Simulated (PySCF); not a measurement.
Run report: CH$_{5}$FSi, single-point calculation

The run: single-point calculation of CH$_{5}$FSi, SMILES C[SiH2]F. Method and program: DF-CCSD(T)/jun-cc-pV(D+d)Z, RHF (PySCF 2.14.0).

The geometry was optimised with CAM-B3LYP/STO-3G.

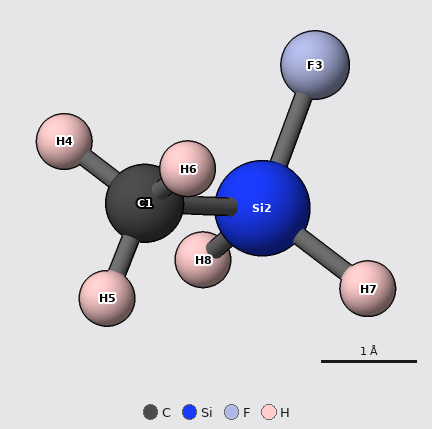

The structure as given in the input (ball-and-stick view, seen at a tilt; atoms are numbered from 1 in the order of the input). Bond lengths as drawn: C–H 1.09 Å, C–Si 1.87 Å, F–Si 1.64 Å and H–Si 1.44 Å.

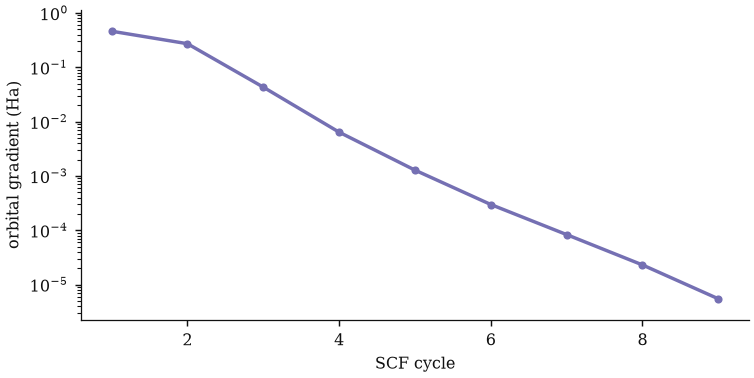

Convergence of the self-consistent field: orbital gradient against the SCF cycle. The residual falls at every step.

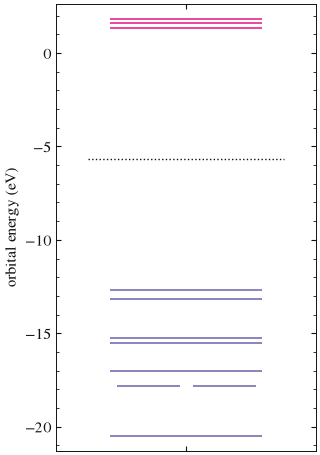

Orbital energies near the frontier (SCF reference); the dotted line parts filled from empty levels, and levels within 0.02 eV of each other stand side by side. Highest filled −12.68 eV, lowest empty 1.33 eV, 14.01 eV apart.

These pictures come from the run below.

Input (calc.py)
```python
from pyscf import gto, cc

system = gto.M(
    atom='''
C     -0.513860     0.698895    -0.412286
Si     0.496234    -0.636570     0.415580
F      2.024081    -0.648046    -0.178250
H     -0.551686     0.561732    -1.496376
H     -1.542196     0.683476    -0.040186
H     -0.105151     1.693872    -0.216145
H      0.540516    -0.398942     1.838881
H     -0.115098    -1.922860     0.179256
''',
    max_memory=1860,
    basis='jun-cc-pv(d+d)z',
    verbose=4,
)

myscf = system.RHF()
myscf = myscf.density_fit(auxbasis='aug-cc-pvtz-jkfit')
myscf.kernel()

mycc = cc.CCSD(myscf, frozen=7).density_fit()
mycc.kernel()
e_t = mycc.ccsd_t()
e_tot = mycc.e_tot + e_t
print('Final energy', e_tot)
```

Launched with:
```bash
OMP_NUM_THREADS=1 python calc.py
```

Output
```
PySCF version 2.14.0

[INPUT] num. atoms = 8
[INPUT] num. electrons = 34
[INPUT] charge = 0
[INPUT] spin (= nelec alpha-beta = 2S) = 0
[INPUT] symmetry False subgroup None
[INPUT] Mole.unit = angstrom
[INPUT] Symbol           X                Y                Z      unit          X                Y                Z       unit  Magmom
[INPUT]  1 C     -0.513860000000   0.698895000000  -0.412286000000 AA   -0.971054666369   1.320720139828  -0.779107624992 Bohr   0.0
[INPUT]  2 Si     0.496234000000  -0.636570000000   0.415580000000 AA    0.937746353697  -1.202942959114   0.785332382847 Bohr   0.0
[INPUT]  3 F      2.024081000000  -0.648046000000  -0.178250000000 AA    3.824958743936  -1.224629456120  -0.336843681704 Bohr   0.0
[INPUT]  4 H     -0.551686000000   0.561732000000  -1.496376000000 AA   -1.042535446757   1.061519635404  -2.827740819372 Bohr   0.0
[INPUT]  5 H     -1.542196000000   0.683476000000  -0.040186000000 AA   -2.914328070400   1.291582452713  -0.075940534042 Bohr   0.0
[INPUT]  6 H     -0.105151000000   1.693872000000  -0.216145000000 AA   -0.198706591724   3.200954170069  -0.408454853194 Bohr   0.0
[INPUT]  7 H      0.540516000000  -0.398942000000   1.838881000000 AA    1.021427205945  -0.753891119586   3.474981465666 Bohr   0.0
[INPUT]  8 H     -0.115098000000  -1.922860000000   0.179256000000 AA   -0.217503697485  -3.633678775881   0.338744746185 Bohr   0.0

nuclear repulsion = 114.828849766432
number of shells = 25
number of NR pGTOs = 145
number of NR cGTOs = 88
basis = jun-cc-pv(d+d)z
ecp = {}

******** <class 'pyscf.df.df_jk.DFRHF'> ********
method = DFRHF
initial guess = minao
damping factor = 0
level_shift factor = 0
DIIS = <class 'pyscf.scf.diis.CDIIS'>
diis_start_cycle = 1
diis_space = 8
diis_damp = 0
SCF conv_tol = 1e-09
SCF conv_tol_grad = None
SCF max_cycles = 50
direct_scf = False
Set gradient conv threshold to 3.16228e-05
Initial guess from minao.
******** <class 'pyscf.df.df.DF'> ********
auxbasis = aug-cc-pvtz-jkfit
init E= -429.163741950815
  HOMO = -0.351239050959194  LUMO = 0.0322180271744879  gap/eV = 10.43440
cycle= 1 E= -429.176953892092  delta_E= -0.0132  |g|= 0.462  |ddm|= 2.09
  HOMO = -0.477126472179413  LUMO = 0.0449371501610383  gap/eV = 14.20607
cycle= 2 E= -429.217626101851  delta_E= -0.0407  |g|= 0.272  |ddm|= 0.512
  HOMO = -0.467935090997248  LUMO = 0.0477652306342593  gap/eV = 14.03292
cycle= 3 E= -429.229743164826  delta_E= -0.0121  |g|= 0.0432  |ddm|= 0.152
  HOMO = -0.463932363138377  LUMO = 0.0490204580447609  gap/eV = 13.95816
cycle= 4 E= -429.230392331244  delta_E= -0.000649  |g|= 0.0064  |ddm|= 0.0528
  HOMO = -0.465973092410325  LUMO = 0.0490572710175456  gap/eV = 14.01469
cycle= 5 E= -429.230412495252  delta_E= -2.02e-05  |g|= 0.00128  |ddm|= 0.0121
  HOMO = -0.466017505431808  LUMO = 0.049054143648438  gap/eV = 14.01581
cycle= 6 E= -429.23041358027  delta_E= -1.09e-06  |g|= 0.000298  |ddm|= 0.00311
  HOMO = -0.466131703943758  LUMO = 0.0490574886316333  gap/eV = 14.01901
cycle= 7 E= -429.230413635262  delta_E= -5.5e-08  |g|= 8.32e-05  |ddm|= 0.00066
  HOMO = -0.46611082075584  LUMO = 0.0490597562493562  gap/eV = 14.01851
cycle= 8 E= -429.230413638902  delta_E= -3.64e-09  |g|= 2.3e-05  |ddm|= 0.00015
  HOMO = -0.466114665277017  LUMO = 0.0490594595263243  gap/eV = 14.01860
cycle= 9 E= -429.230413639141  delta_E= -2.39e-10  |g|= 5.47e-06  |ddm|= 3.4e-05
  HOMO = -0.466114481005507  LUMO = 0.0490595382267678  gap/eV = 14.01860
Extra cycle  E= -429.230413639158  delta_E= -1.68e-11  |g|= 2.26e-06  |ddm|= 7.9e-06
converged SCF energy = -429.230413639158

******** <class 'pyscf.cc.dfccsd.RCCSD'> ********
CC2 = 0
CCSD nocc = 10, nmo = 81
frozen orbitals 7
max_cycle = 50
direct = 0
conv_tol = 1e-07
conv_tol_normt = 1e-05
diis_space = 6
diis_start_cycle = 0
diis_start_energy_diff = 1e+09
******** <class 'pyscf.df.df.DF'> ********
auxbasis = None
ETB for H: l = 0, exps = 0.244 * 2^n , n = 0..6
ETB for H: l = 1, exps = 0.5956307581043813 * 2^n , n = 0..3
ETB for H: l = 2, exps = 1.454 * 2^n , n = 0..0
ETB for C: l = 0, exps = 0.0938 * 2^n , n = 0..14
ETB for C: l = 1, exps = 0.08706845582643578 * 2^n , n = 0..11
ETB for C: l = 2, exps = 0.08082 * 2^n , n = 0..9
ETB for C: l = 3, exps = 0.29816438419100294 * 2^n , n = 0..4
ETB for C: l = 4, exps = 1.1 * 2^n , n = 0..0
ETB for F: l = 0, exps = 0.19726 * 2^n , n = 0..14
ETB for F: l = 1, exps = 0.18314499829370168 * 2^n , n = 0..11
ETB for F: l = 2, exps = 0.17004 * 2^n , n = 0..9
ETB for F: l = 3, exps = 0.7468140330765083 * 2^n , n = 0..4
ETB for F: l = 4, exps = 3.28 * 2^n , n = 0..0
ETB for Si: l = 0, exps = 0.0664 * 2^n , n = 0..18
ETB for Si: l = 1, exps = 0.057619441163551735 * 2^n , n = 0..16
ETB for Si: l = 2, exps = 0.05 * 2^n , n = 0..13
ETB for Si: l = 3, exps = 0.16583123951777 * 2^n , n = 0..8
ETB for Si: l = 4, exps = 0.55 * 2^n , n = 0..2

WARN: Even tempered Gaussians are generated as DF auxbasis for  H C F Si

Init t2, MP2 energy = -429.672538524359  E_corr(MP2) -0.442124885200739
Init E_corr(RCCSD) = -0.442124885202822
cycle = 1  E_corr(RCCSD) = -0.463357968978383  dE = -0.0212330838  norm(t1,t2) = 0.0567505
cycle = 2  E_corr(RCCSD) = -0.475312602769589  dE = -0.0119546338  norm(t1,t2) = 0.0166795
cycle = 3  E_corr(RCCSD) = -0.476477757588813  dE = -0.00116515482  norm(t1,t2) = 0.00834703
cycle = 4  E_corr(RCCSD) = -0.478379140950047  dE = -0.00190138336  norm(t1,t2) = 0.00288651
cycle = 5  E_corr(RCCSD) = -0.478349017126855  dE = 3.01238232e-05  norm(t1,t2) = 0.000545098
cycle = 6  E_corr(RCCSD) = -0.478311249599008  dE = 3.77675278e-05  norm(t1,t2) = 0.00018285
cycle = 7  E_corr(RCCSD) = -0.478310149720261  dE = 1.09987875e-06  norm(t1,t2) = 4.65485e-05
cycle = 8  E_corr(RCCSD) = -0.478311337289304  dE = -1.18756904e-06  norm(t1,t2) = 1.53724e-05
cycle = 9  E_corr(RCCSD) = -0.478311946780863  dE = -6.0949156e-07  norm(t1,t2) = 6.23548e-06
cycle = 10  E_corr(RCCSD) = -0.478311932071409  dE = 1.47094538e-08  norm(t1,t2) = 1.53043e-06
RCCSD converged
E(RCCSD) = -429.7087255712295  E_corr = -0.4783119320714094
RCCSD(T) correction = -0.0102127610774549
Final energy -429.71893833230695
```

Key numbers

| quantity | value |
| --- | --- |
| outcome | converged |
| total energy | −429.718938 hartree |
| SCF energy | −429.230414 hartree |
| correlation energy | −0.488525 hartree |
| (T) correction | −0.010213 hartree |
| basis functions | 88 |
| T1 diagnostic | 0.011 |
| HOMO of the SCF reference | −12.68 eV |
| LUMO of the SCF reference | 1.33 eV |
| hardware | 1 thread of Intel Xeon @ 2.50GHz (Skylake/Cascade Lake), 189 GiB of memory available, shared host |
| wall time | 2.4 min |
| peak memory | 0.35 GiB |
